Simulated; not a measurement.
**Single-point calculation, with input and output: BSiH₃OF**

The run: single-point calculation of BSiH₃OF, multiplicity 2. Method and program: HF/def2-SVP, UHF.

The geometry was optimised with r2SCAN/def2-SVP.

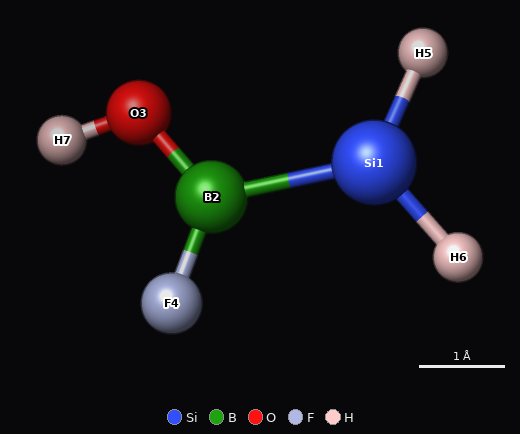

Figure 1. The structure (ball-and-stick view, seen at a tilt; atoms are numbered from 1 in the order of the input). Bond lengths as drawn: B–F 1.34 Å, B–O 1.35 Å, B–Si 2.00 Å, H–O 0.97 Å and H–Si 1.49 Å.

Input:
```yaml
crystal:
  periodic: [false, false, false]
  atoms:
    - {symbol: Si, position_ang: [0.867382, -0.538322, 0.263378]}
    - {symbol: B, position_ang: [-0.771871, 0.030046, -0.723162]}
    - {symbol: O, position_ang: [-0.761791, 0.121686, -2.072225]}
    - {symbol: F, position_ang: [-1.881632, 0.380672, -0.051298]}
    - {symbol: H, position_ang: [1.952904, -1.236719, -0.479816]}
    - {symbol: H, position_ang: [0.735130, -0.997439, 1.674360]}
    - {symbol: H, position_ang: [-1.605222, 0.445576, -2.424237]}
basis:
  gaussian: {orbitals: def2-SVP}
magnetization: {spin_polarized: true, initial_magnetization: 1}
hamiltonian: {xc: hf}
```

Run on 1 thread of Intel Xeon (Granite Rapids), 32 GiB of memory available, shared host.

Launch command:
```bash
dft run input.yaml --threads 1 --pin off --max-ram 3480MiB --events-out events.jsonl --progress --plain --runs-dir runs
```

The program's output:
```
Functional definition: HF
  name "HF"
  exchange = exact_x
  correlation = 0
719 factors; integrals over basis functions are off by at most 1.1e-3 eV
mean field evaluation 1: about -13316.6305 eV, gradient 2.5e1 eV
mean field evaluation 2: about -13316.6785 eV, gradient 2.5e1 eV
mean field evaluation 4: about -13319.5663 eV, gradient 2.2e0 eV
mean field evaluation 8: about -13319.6338 eV, gradient 3.6e-1 eV
mean field -13319.63688876 eV, -489.4876272878 hartree, gradient 5.1e-5 eV, S^2 0.762319; 0 other end points of the search recorded, 0 dependent functions left out
reference -13319.63688876 eV, -489.4876272878 hartree; 20, 19 occupied and 55, 56 virtual orbitals, 719 factors
Total energy: -13319.63688876 eV, -489.4876272878 hartree
```

Results in brief:

```tsv
quantity	value
outcome	converged
total energy	−489.487627 hartree
basis functions	75
⟨S²⟩	0.762
SCF solution under orbital rotations	stable
wall time	0.77 s
peak memory	0.14 GiB
```
